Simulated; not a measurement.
```xyz
4
charge -1, multiplicity 1
F    -1.2219   -0.3821    1.0555
Si   -0.5297   -0.3517   -0.4327
Cl    1.4352   -0.8008   -0.0045
H     3.6481    0.4402    0.5811
```

Describe the molecule in this file.

It has 4 atoms: 1 chlorine, 1 fluorine, 1 hydrogen and 1 silicon (ClFHSi(-)). Judged by distances it falls into 2 fragments: SiClF, H. The point group is C1. Coordination: 1 Si bent.

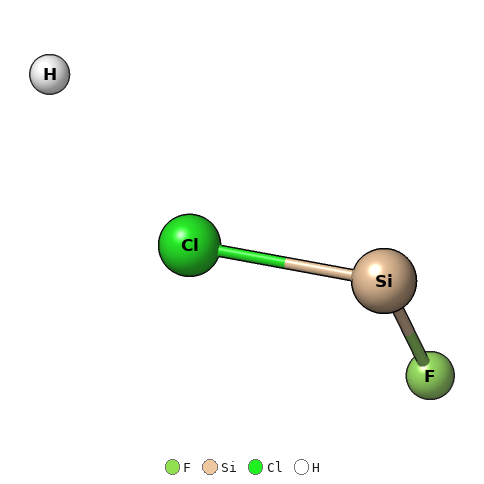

(Drawn from a calculation with the program.)

Run time: the B3LYP-D4/def2-TZVPPD run behind this (4 atoms in its input) took 2.2 s on 2 threads of Arm Neoverse V1. The host was shared with other jobs. The program was a development build.
